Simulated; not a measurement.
**Molecular dynamics, with input and output: GeH$_{4}$Cl (part 1 of 5)**

System: GeH$_{4}$Cl, multiplicity 2.
Method: UKS r2SCAN-D4/def2-mTZVP.

It belongs to a series of runs on one base structure; here: dynamics from the highest image of the converged band. Figures and captions count atoms from 1; the log counts them from 0 in places.

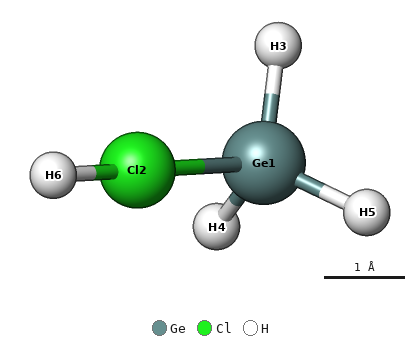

*The starting structure (ball-and-stick view, seen at a tilt; atoms are numbered from 1 in the order of the input). Sticks mark near contacts.*

Bond lengths as drawn: Cl–Ge 2.41 Å, Cl–H 1.60 Å and Ge–H 1.53 Å.

**Key numbers**

```tsv
quantity	value
outcome	finished
mean temperature over the second half	548 K
trajectory	200 steps, 100 fs
ensemble	nve
temperature in the input	100.0 K
time step	0.5 fs
potential energy (last step)	−69103.0703 eV
mean-field energy (last step)	−69103.0538 eV
⟨S²⟩ (last step)	0.750
largest force (length of the vector) (last step)	1.841 eV/Å
hardware	4 threads of Arm Neoverse V2, 24 GiB of memory available, shared host
wall time	4.2 min (CPU time 16 min)
peak memory	0.19 GiB
```

**Remarks**

So short a trajectory is not equilibrated.

**The input**
```yaml
crystal:
  periodic: [false, false, false]
  atoms:
    - { symbol: Ge, position_ang: [0.000723, 0.0, -0.00298] }
    - { symbol: Cl, position_ang: [0.000686, 0.0, 2.404726] }
    - { symbol: H, position_ang: [1.466097, 0.0, -0.45052] }
    - { symbol: H, position_ang: [-0.732541, 1.269381, -0.448529] }
    - { symbol: H, position_ang: [-0.732541, -1.269381, -0.448529] }
    - { symbol: H, position_ang: [-0.000826, 0.0, 4.007232] }
magnetization:
  spin_polarized: true
  initial_magnetization: 1
basis:
  gaussian: { orbitals: def2-mTZVP }
hamiltonian:
  xc: r2scan
  dispersion: d4
md:
  timestep: 0.5
  n_steps: 200
  ensemble: nve
  temperature: 100.0
  initial_velocities: maxwell_boltzmann
  seed: 6544
```

Command:
```bash
dft run input.yaml --threads 4 --pin off --max-ram 5120MiB --backend cpu --events-out ev --progress --plain --runs-dir out
```

**Output**
```
Engine: dft, aarch64-unknown-linux-gnu
Functional definition: r2SCAN
  parameter k0 = 0.174
  parameter k1 = 0.065
  parameter a1 = 4.9479
  exchange = r2scan_x(k0 = k0, k1 = k1, a1 = a1)
  correlation = r2scan_c
748 factors; their error is unknown
mean field evaluation 1: about -69102.2494 eV, gradient 1.3e1 eV
mean field evaluation 2: about -69102.4666 eV, gradient 1.4e1 eV
mean field evaluation 4: about -69102.8497 eV, gradient 6.3e-1 eV
mean field evaluation 8: about -69102.8564 eV, gradient 1.7e-2 eV
mean field evaluation 16: about -69102.8361 eV, gradient 1.3e-5 eV
mean field -69102.83611012 eV, -2539.4823874622 hartree, gradient 1.4e-5 eV, S^2 0.764870; 0 other end points of the search recorded, 0 dependent functions left out
the calculation of the forces begins
reference -69102.83612314 eV, -2539.4823879406 hartree; 27, 26 occupied and 43, 44 virtual orbitals, 748 factors
md step     0: t =     0.00 fs  T =   100.0 K  F+E_penalty+E_count = -69102.85574945 eV  E_kin = 0.051704 eV  conserved = -69102.80404545 eV  (32 SCF iters)
these checks for a lower state are left out or cut short: starts, cluster_reference, orbital_swaps, neighbouring_geometries, increment
748 factors; their error is unknown
mean field -69102.83585922 eV, -2539.4823782418 hartree, gradient 1.1e-5 eV, S^2 0.764950; 0 other end points of the search recorded, 0 dependent functions left out
the calculation of the forces begins
reference -69102.83587225 eV, -2539.4823787208 hartree; 27, 26 occupied and 43, 44 virtual orbitals, 748 factors
md step     1: t =     0.50 fs  T =    99.5 K  F+E_penalty+E_count = -69102.85551085 eV  E_kin = 0.051469 eV  conserved = -69102.80404232 eV  (29 SCF iters)
[... from here on the SCF iterations and repeated set-up lines of each step are left out, up to the last step ...]
md step     2: t =     1.00 fs  T =    98.3 K  F+E_penalty+E_count = -69102.85484198 eV  E_kin = 0.050807 eV  conserved = -69102.80403548 eV  (29 SCF iters)
md step     3: t =     1.50 fs  T =    96.4 K  F+E_penalty+E_count = -69102.85384829 eV  E_kin = 0.049822 eV  conserved = -69102.80402589 eV  (29 SCF iters)
md step     4: t =     2.00 fs  T =    94.1 K  F+E_penalty+E_count = -69102.85267921 eV  E_kin = 0.048664 eV  conserved = -69102.80401496 eV  (28 SCF iters)
md step     5: t =     2.50 fs  T =    91.9 K  F+E_penalty+E_count = -69102.85150669 eV  E_kin = 0.047503 eV  conserved = -69102.80400408 eV  (29 SCF iters)
md step     6: t =     3.00 fs  T =    89.9 K  F+E_penalty+E_count = -69102.85050235 eV  E_kin = 0.046508 eV  conserved = -69102.80399462 eV  (28 SCF iters)
md step     7: t =     3.50 fs  T =    88.6 K  F+E_penalty+E_count = -69102.84981602 eV  E_kin = 0.045828 eV  conserved = -69102.80398762 eV  (29 SCF iters)
md step     8: t =     4.00 fs  T =    88.1 K  F+E_penalty+E_count = -69102.84955897 eV  E_kin = 0.045575 eV  conserved = -69102.80398375 eV  (29 SCF iters)
md step     9: t =     4.50 fs  T =    88.6 K  F+E_penalty+E_count = -69102.84979333 eV  E_kin = 0.045810 eV  conserved = -69102.80398307 eV  (29 SCF iters)
md step    10: t =     5.00 fs  T =    90.0 K  F+E_penalty+E_count = -69102.85052989 eV  E_kin = 0.046544 eV  conserved = -69102.80398552 eV  (29 SCF iters)
md step    11: t =     5.50 fs  T =    92.3 K  F+E_penalty+E_count = -69102.85173207 eV  E_kin = 0.047742 eV  conserved = -69102.80399026 eV  (28 SCF iters)
md step    12: t =     6.00 fs  T =    95.4 K  F+E_penalty+E_count = -69102.85332790 eV  E_kin = 0.049332 eV  conserved = -69102.80399613 eV  (28 SCF iters)
md step    13: t =     6.50 fs  T =    99.1 K  F+E_penalty+E_count = -69102.85522722 eV  E_kin = 0.051225 eV  conserved = -69102.80400212 eV  (28 SCF iters)
md step    14: t =     7.00 fs  T =   103.2 K  F+E_penalty+E_count = -69102.85734097 eV  E_kin = 0.053334 eV  conserved = -69102.80400676 eV  (28 SCF iters)
md step    15: t =     7.50 fs  T =   107.5 K  F+E_penalty+E_count = -69102.85960252 eV  E_kin = 0.055594 eV  conserved = -69102.80400891 eV  (28 SCF iters)
md step    16: t =     8.00 fs  T =   112.1 K  F+E_penalty+E_count = -69102.86198568 eV  E_kin = 0.057978 eV  conserved = -69102.80400770 eV  (28 SCF iters)
md step    17: t =     8.50 fs  T =   117.0 K  F+E_penalty+E_count = -69102.86451746 eV  E_kin = 0.060515 eV  conserved = -69102.80400284 eV  (28 SCF iters)
md step    18: t =     9.00 fs  T =   122.4 K  F+E_penalty+E_count = -69102.86728225 eV  E_kin = 0.063287 eV  conserved = -69102.80399476 eV  (28 SCF iters)
md step    19: t =     9.50 fs  T =   128.5 K  F+E_penalty+E_count = -69102.87041535 eV  E_kin = 0.066431 eV  conserved = -69102.80398448 eV  (28 SCF iters)
md step    20: t =    10.00 fs  T =   135.6 K  F+E_penalty+E_count = -69102.87408661 eV  E_kin = 0.070113 eV  conserved = -69102.80397356 eV  (28 SCF iters)
md step    21: t =    10.50 fs  T =   144.1 K  F+E_penalty+E_count = -69102.87847569 eV  E_kin = 0.074512 eV  conserved = -69102.80396386 eV  (27 SCF iters)
md step    22: t =    11.00 fs  T =   154.3 K  F+E_penalty+E_count = -69102.88374320 eV  E_kin = 0.079786 eV  conserved = -69102.80395712 eV  (30 SCF iters)
md step    23: t =    11.50 fs  T =   166.4 K  F+E_penalty+E_count = -69102.89000318 eV  E_kin = 0.086048 eV  conserved = -69102.80395470 eV  (28 SCF iters)
md step    24: t =    12.00 fs  T =   180.5 K  F+E_penalty+E_count = -69102.89730189 eV  E_kin = 0.093345 eV  conserved = -69102.80395711 eV  (28 SCF iters)
md step    25: t =    12.50 fs  T =   196.6 K  F+E_penalty+E_count = -69102.90560834 eV  E_kin = 0.101644 eV  conserved = -69102.80396438 eV  (28 SCF iters)
md step    26: t =    13.00 fs  T =   214.4 K  F+E_penalty+E_count = -69102.91481703 eV  E_kin = 0.110842 eV  conserved = -69102.80397534 eV  (28 SCF iters)
md step    27: t =    13.50 fs  T =   233.6 K  F+E_penalty+E_count = -69102.92476503 eV  E_kin = 0.120777 eV  conserved = -69102.80398832 eV  (28 SCF iters)
md step    28: t =    14.00 fs  T =   253.9 K  F+E_penalty+E_count = -69102.93525807 eV  E_kin = 0.131257 eV  conserved = -69102.80400127 eV  (33 SCF iters)
md step    29: t =    14.50 fs  T =   274.8 K  F+E_penalty+E_count = -69102.94610125 eV  E_kin = 0.142089 eV  conserved = -69102.80401251 eV  (34 SCF iters)
md step    30: t =    15.00 fs  T =   296.1 K  F+E_penalty+E_count = -69102.95712684 eV  E_kin = 0.153106 eV  conserved = -69102.80402082 eV  (34 SCF iters)
md step    31: t =    15.50 fs  T =   317.6 K  F+E_penalty+E_count = -69102.96821475 eV  E_kin = 0.164189 eV  conserved = -69102.80402534 eV  (34 SCF iters)
md step    32: t =    16.00 fs  T =   339.0 K  F+E_penalty+E_count = -69102.97930399 eV  E_kin = 0.175278 eV  conserved = -69102.80402624 eV  (34 SCF iters)
md step    33: t =    16.50 fs  T =   360.5 K  F+E_penalty+E_count = -69102.99039258 eV  E_kin = 0.186369 eV  conserved = -69102.80402391 eV  (33 SCF iters)
md step    34: t =    17.00 fs  T =   382.0 K  F+E_penalty+E_count = -69103.00152901 eV  E_kin = 0.197509 eV  conserved = -69102.80401963 eV  (33 SCF iters)
md step    35: t =    17.50 fs  T =   403.8 K  F+E_penalty+E_count = -69103.01279303 eV  E_kin = 0.208778 eV  conserved = -69102.80401497 eV  (28 SCF iters)
md step    36: t =    18.00 fs  T =   426.0 K  F+E_penalty+E_count = -69103.02427084 eV  E_kin = 0.220259 eV  conserved = -69102.80401177 eV  (28 SCF iters)
md step    37: t =    18.50 fs  T =   448.7 K  F+E_penalty+E_count = -69103.03602771 eV  E_kin = 0.232016 eV  conserved = -69102.80401151 eV  (27 SCF iters)
md step    38: t =    19.00 fs  T =   472.1 K  F+E_penalty+E_count = -69103.04808567 eV  E_kin = 0.244071 eV  conserved = -69102.80401450 eV  (27 SCF iters)
md step    39: t =    19.50 fs  T =   495.9 K  F+E_penalty+E_count = -69103.06041571 eV  E_kin = 0.256396 eV  conserved = -69102.80402007 eV  (27 SCF iters)
md step    40: t =    20.00 fs  T =   520.1 K  F+E_penalty+E_count = -69103.07294220 eV  E_kin = 0.268914 eV  conserved = -69102.80402798 eV  (28 SCF iters)
md step    41: t =    20.50 fs  T =   544.5 K  F+E_penalty+E_count = -69103.08554606 eV  E_kin = 0.281507 eV  conserved = -69102.80403893 eV  (28 SCF iters)
md step    42: t =    21.00 fs  T =   568.6 K  F+E_penalty+E_count = -69103.09806284 eV  E_kin = 0.294011 eV  conserved = -69102.80405228 eV  (28 SCF iters)
md step    43: t =    21.50 fs  T =   592.3 K  F+E_penalty+E_count = -69103.11029585 eV  E_kin = 0.306231 eV  conserved = -69102.80406522 eV  (29 SCF iters)
md step    44: t =    22.00 fs  T =   615.0 K  F+E_penalty+E_count = -69103.12205145 eV  E_kin = 0.317976 eV  conserved = -69102.80407547 eV  (28 SCF iters)
md step    45: t =    22.50 fs  T =   636.5 K  F+E_penalty+E_count = -69103.13317174 eV  E_kin = 0.329089 eV  conserved = -69102.80408238 eV  (27 SCF iters)
md step    46: t =    23.00 fs  T =   656.5 K  F+E_penalty+E_count = -69103.14354840 eV  E_kin = 0.339462 eV  conserved = -69102.80408625 eV  (26 SCF iters)
md step    47: t =    23.50 fs  T =   675.1 K  F+E_penalty+E_count = -69103.15312592 eV  E_kin = 0.349040 eV  conserved = -69102.80408622 eV  (26 SCF iters)
md step    48: t =    24.00 fs  T =   692.1 K  F+E_penalty+E_count = -69103.16191160 eV  E_kin = 0.357830 eV  conserved = -69102.80408183 eV  (26 SCF iters)
md step    49: t =    24.50 fs  T =   707.7 K  F+E_penalty+E_count = -69103.16997974 eV  E_kin = 0.365906 eV  conserved = -69102.80407399 eV  (27 SCF iters)
md step    50: t =    25.00 fs  T =   722.2 K  F+E_penalty+E_count = -69103.17745790 eV  E_kin = 0.373394 eV  conserved = -69102.80406422 eV  (27 SCF iters)
md step    51: t =    25.50 fs  T =   735.8 K  F+E_penalty+E_count = -69103.18450272 eV  E_kin = 0.380448 eV  conserved = -69102.80405425 eV  (28 SCF iters)
md step    52: t =    26.00 fs  T =   748.9 K  F+E_penalty+E_count = -69103.19127123 eV  E_kin = 0.387225 eV  conserved = -69102.80404654 eV  (28 SCF iters)
md step    53: t =    26.50 fs  T =   761.7 K  F+E_penalty+E_count = -69103.19788350 eV  E_kin = 0.393840 eV  conserved = -69102.80404367 eV  (28 SCF iters)
md step    54: t =    27.00 fs  T =   774.3 K  F+E_penalty+E_count = -69103.20438854 eV  E_kin = 0.400343 eV  conserved = -69102.80404589 eV  (28 SCF iters)
md step    55: t =    27.50 fs  T =   786.6 K  F+E_penalty+E_count = -69103.21075812 eV  E_kin = 0.406707 eV  conserved = -69102.80405109 eV  (27 SCF iters)
md step    56: t =    28.00 fs  T =   798.5 K  F+E_penalty+E_count = -69103.21690622 eV  E_kin = 0.412846 eV  conserved = -69102.80405983 eV  (28 SCF iters)
md step    57: t =    28.50 fs  T =   809.6 K  F+E_penalty+E_count = -69103.22269024 eV  E_kin = 0.418618 eV  conserved = -69102.80407212 eV  (27 SCF iters)
md step    58: t =    29.00 fs  T =   819.7 K  F+E_penalty+E_count = -69103.22791750 eV  E_kin = 0.423831 eV  conserved = -69102.80408610 eV  (27 SCF iters)
md step    59: t =    29.50 fs  T =   828.3 K  F+E_penalty+E_count = -69103.23237650 eV  E_kin = 0.428279 eV  conserved = -69102.80409787 eV  (28 SCF iters)
md step    60: t =    30.00 fs  T =   835.1 K  F+E_penalty+E_count = -69103.23588780 eV  E_kin = 0.431783 eV  conserved = -69102.80410439 eV  (26 SCF iters)
md step    61: t =    30.50 fs  T =   839.8 K  F+E_penalty+E_count = -69103.23834187 eV  E_kin = 0.434235 eV  conserved = -69102.80410680 eV  (26 SCF iters)
md step    62: t =    31.00 fs  T =   842.5 K  F+E_penalty+E_count = -69103.23969255 eV  E_kin = 0.435585 eV  conserved = -69102.80410765 eV  (26 SCF iters)
md step    63: t =    31.50 fs  T =   842.9 K  F+E_penalty+E_count = -69103.23993500 eV  E_kin = 0.435829 eV  conserved = -69102.80410562 eV  (26 SCF iters)
md step    64: t =    32.00 fs  T =   841.4 K  F+E_penalty+E_count = -69103.23911413 eV  E_kin = 0.435015 eV  conserved = -69102.80409951 eV  (26 SCF iters)
md step    65: t =    32.50 fs  T =   837.9 K  F+E_penalty+E_count = -69103.23732773 eV  E_kin = 0.433235 eV  conserved = -69102.80409232 eV  (28 SCF iters)
md step    66: t =    33.00 fs  T =   832.8 K  F+E_penalty+E_count = -69103.23469508 eV  E_kin = 0.430610 eV  conserved = -69102.80408478 eV  (26 SCF iters)
md step    67: t =    33.50 fs  T =   826.3 K  F+E_penalty+E_count = -69103.23133307 eV  E_kin = 0.427252 eV  conserved = -69102.80408111 eV  (26 SCF iters)
md step    68: t =    34.00 fs  T =   818.6 K  F+E_penalty+E_count = -69103.22731445 eV  E_kin = 0.423235 eV  conserved = -69102.80407982 eV  (26 SCF iters)
md step    69: t =    34.50 fs  T =   809.6 K  F+E_penalty+E_count = -69103.22266910 eV  E_kin = 0.418588 eV  conserved = -69102.80408076 eV  (26 SCF iters)
md step    70: t =    35.00 fs  T =   799.4 K  F+E_penalty+E_count = -69103.21738990 eV  E_kin = 0.413306 eV  conserved = -69102.80408424 eV  (27 SCF iters)
md step    71: t =    35.50 fs  T =   787.8 K  F+E_penalty+E_count = -69103.21142753 eV  E_kin = 0.407338 eV  conserved = -69102.80408978 eV  (26 SCF iters)
md step    72: t =    36.00 fs  T =   774.8 K  F+E_penalty+E_count = -69103.20469893 eV  E_kin = 0.400602 eV  conserved = -69102.80409675 eV  (26 SCF iters)
md step    73: t =    36.50 fs  T =   760.1 K  F+E_penalty+E_count = -69103.19709975 eV  E_kin = 0.392996 eV  conserved = -69102.80410393 eV  (26 SCF iters)
md step    74: t =    37.00 fs  T =   743.5 K  F+E_penalty+E_count = -69103.18852318 eV  E_kin = 0.384413 eV  conserved = -69102.80410984 eV  (26 SCF iters)
md step    75: t =    37.50 fs  T =   724.8 K  F+E_penalty+E_count = -69103.17888542 eV  E_kin = 0.374773 eV  conserved = -69102.80411256 eV  (26 SCF iters)
md step    76: t =    38.00 fs  T =   704.1 K  F+E_penalty+E_count = -69103.16815211 eV  E_kin = 0.364041 eV  conserved = -69102.80411067 eV  (26 SCF iters)
md step    77: t =    38.50 fs  T =   681.3 K  F+E_penalty+E_count = -69103.15635612 eV  E_kin = 0.352251 eV  conserved = -69102.80410501 eV  (26 SCF iters)
md step    78: t =    39.00 fs  T =   656.6 K  F+E_penalty+E_count = -69103.14359741 eV  E_kin = 0.339503 eV  conserved = -69102.80409413 eV  (26 SCF iters)
md step    79: t =    39.50 fs  T =   630.5 K  F+E_penalty+E_count = -69103.13004952 eV  E_kin = 0.325970 eV  conserved = -69102.80408001 eV  (26 SCF iters)
md step    80: t =    40.00 fs  T =   603.2 K  F+E_penalty+E_count = -69103.11594413 eV  E_kin = 0.311881 eV  conserved = -69102.80406300 eV  (26 SCF iters)
md step    81: t =    40.50 fs  T =   575.4 K  F+E_penalty+E_count = -69103.10155621 eV  E_kin = 0.297511 eV  conserved = -69102.80404486 eV  (26 SCF iters)
md step    82: t =    41.00 fs  T =   547.6 K  F+E_penalty+E_count = -69103.08717963 eV  E_kin = 0.283153 eV  conserved = -69102.80402697 eV  (25 SCF iters)
md step    83: t =    41.50 fs  T =   520.4 K  F+E_penalty+E_count = -69103.07310127 eV  E_kin = 0.269090 eV  conserved = -69102.80401115 eV  (25 SCF iters)
md step    84: t =    42.00 fs  T =   494.3 K  F+E_penalty+E_count = -69103.05957582 eV  E_kin = 0.255578 eV  conserved = -69102.80399815 eV  (25 SCF iters)
md step    85: t =    42.50 fs  T =   469.6 K  F+E_penalty+E_count = -69103.04680861 eV  E_kin = 0.242819 eV  conserved = -69102.80398979 eV  (25 SCF iters)
md step    86: t =    43.00 fs  T =   446.7 K  F+E_penalty+E_count = -69103.03493709 eV  E_kin = 0.230952 eV  conserved = -69102.80398530 eV  (25 SCF iters)
md step    87: t =    43.50 fs  T =   425.6 K  F+E_penalty+E_count = -69103.02403631 eV  E_kin = 0.220053 eV  conserved = -69102.80398369 eV  (29 SCF iters)
md step    88: t =    44.00 fs  T =   406.5 K  F+E_penalty+E_count = -69103.01413565 eV  E_kin = 0.210152 eV  conserved = -69102.80398358 eV  (27 SCF iters)
md step    89: t =    44.50 fs  T =   389.2 K  F+E_penalty+E_count = -69103.00523795 eV  E_kin = 0.201254 eV  conserved = -69102.80398392 eV  (27 SCF iters)
md step    90: t =    45.00 fs  T =   374.0 K  F+E_penalty+E_count = -69102.99734176 eV  E_kin = 0.193359 eV  conserved = -69102.80398269 eV  (28 SCF iters)
md step    91: t =    45.50 fs  T =   360.7 K  F+E_penalty+E_count = -69102.99046573 eV  E_kin = 0.186487 eV  conserved = -69102.80397916 eV  (27 SCF iters)
md step    92: t =    46.00 fs  T =   349.5 K  F+E_penalty+E_count = -69102.98466208 eV  E_kin = 0.180688 eV  conserved = -69102.80397383 eV  (28 SCF iters)
md step    93: t =    46.50 fs  T =   340.5 K  F+E_penalty+E_count = -69102.98001528 eV  E_kin = 0.176049 eV  conserved = -69102.80396669 eV  (28 SCF iters)
md step    94: t =    47.00 fs  T =   334.0 K  F+E_penalty+E_count = -69102.97663879 eV  E_kin = 0.172681 eV  conserved = -69102.80395812 eV  (28 SCF iters)
md step    95: t =    47.50 fs  T =   330.2 K  F+E_penalty+E_count = -69102.97466690 eV  E_kin = 0.170717 eV  conserved = -69102.80394962 eV  (26 SCF iters)
md step    96: t =    48.00 fs  T =   329.4 K  F+E_penalty+E_count = -69102.97423379 eV  E_kin = 0.170292 eV  conserved = -69102.80394223 eV  (25 SCF iters)
md step    97: t =    48.50 fs  T =   331.7 K  F+E_penalty+E_count = -69102.97545472 eV  E_kin = 0.171517 eV  conserved = -69102.80393758 eV  (26 SCF iters)
md step    98: t =    49.00 fs  T =   337.4 K  F+E_penalty+E_count = -69102.97840381 eV  E_kin = 0.174467 eV  conserved = -69102.80393649 eV  (26 SCF iters)
md step    99: t =    49.50 fs  T =   346.5 K  F+E_penalty+E_count = -69102.98309918 eV  E_kin = 0.179160 eV  conserved = -69102.80393903 eV  (25 SCF iters)
md step   100: t =    50.00 fs  T =   358.9 K  F+E_penalty+E_count = -69102.98949667 eV  E_kin = 0.185550 eV  conserved = -69102.80394643 eV  (25 SCF iters)
md step   101: t =    50.50 fs  T =   374.3 K  F+E_penalty+E_count = -69102.99747964 eV  E_kin = 0.193522 eV  conserved = -69102.80395792 eV  (28 SCF iters)
md step   102: t =    51.00 fs  T =   392.4 K  F+E_penalty+E_count = -69103.00686621 eV  E_kin = 0.202894 eV  conserved = -69102.80397239 eV  (26 SCF iters)
md step   103: t =    51.50 fs  T =   412.8 K  F+E_penalty+E_count = -69103.01742417 eV  E_kin = 0.213435 eV  conserved = -69102.80398934 eV  (26 SCF iters)
md step   104: t =    52.00 fs  T =   434.9 K  F+E_penalty+E_count = -69103.02888465 eV  E_kin = 0.224878 eV  conserved = -69102.80400688 eV  (25 SCF iters)
md step   105: t =    52.50 fs  T =   458.3 K  F+E_penalty+E_count = -69103.04096601 eV  E_kin = 0.236942 eV  conserved = -69102.80402398 eV  (27 SCF iters)
md step   106: t =    53.00 fs  T =   482.3 K  F+E_penalty+E_count = -69103.05339490 eV  E_kin = 0.249356 eV  conserved = -69102.80403930 eV  (27 SCF iters)
md step   107: t =    53.50 fs  T =   506.5 K  F+E_penalty+E_count = -69103.06592636 eV  E_kin = 0.261875 eV  conserved = -69102.80405167 eV  (26 SCF iters)
md step   108: t =    54.00 fs  T =   530.5 K  F+E_penalty+E_count = -69103.07836194 eV  E_kin = 0.274302 eV  conserved = -69102.80406024 eV  (26 SCF iters)
md step   109: t =    54.50 fs  T =   554.1 K  F+E_penalty+E_count = -69103.09056088 eV  E_kin = 0.286496 eV  conserved = -69102.80406538 eV  (32 SCF iters)
md step   110: t =    55.00 fs  T =   577.1 K  F+E_penalty+E_count = -69103.10243851 eV  E_kin = 0.298371 eV  conserved = -69102.80406716 eV  (26 SCF iters)
md step   111: t =    55.50 fs  T =   599.4 K  F+E_penalty+E_count = -69103.11396169 eV  E_kin = 0.309895 eV  conserved = -69102.80406654 eV  (28 SCF iters)
```
